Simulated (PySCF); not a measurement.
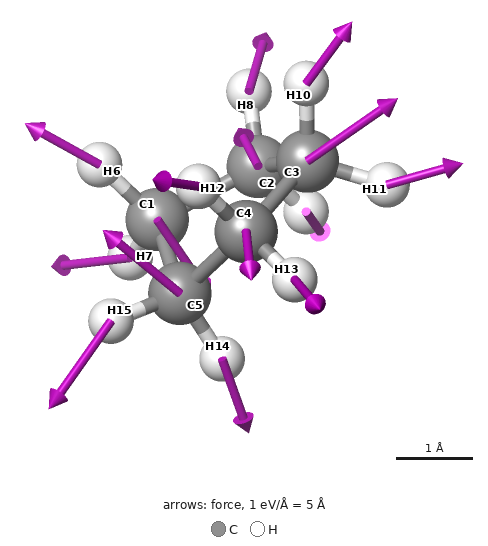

Starting geometry of C$_{5}$H$_{10}$ with the computed forces as purple arrows. A ball-and-stick model, seen from a free direction.

The start comes from MMFF94s.

Level of theory: PBE0-D3(BJ)/def2-SVP geometry optimisation, gas phase (PySCF 2.14.0, density-fitted response routines). 

> Is this structure relaxed? If not, where do the atoms go?

It isn't relaxed: the largest force vector, on C atoms, is 0.30 eV/Å. The final displacements follow the starting forces only in part (cosine between the two patterns 0.55). The largest moves after the best rigid fit, 0.055 Å, are those of H atoms. By element the largest moves are H 0.055 Å, C 0.015 Å. Near-neighbour distances that change, for instance: C–C 1.528 → 1.545 Å, C–H 1.096 → 1.104 Å, C–C 1.519 → 1.526 Å. After 3 geometry steps the energy has fallen by 0.032 eV. Cost: 24 s on 1 thread of Arm Neoverse V1, with other jobs on the host.
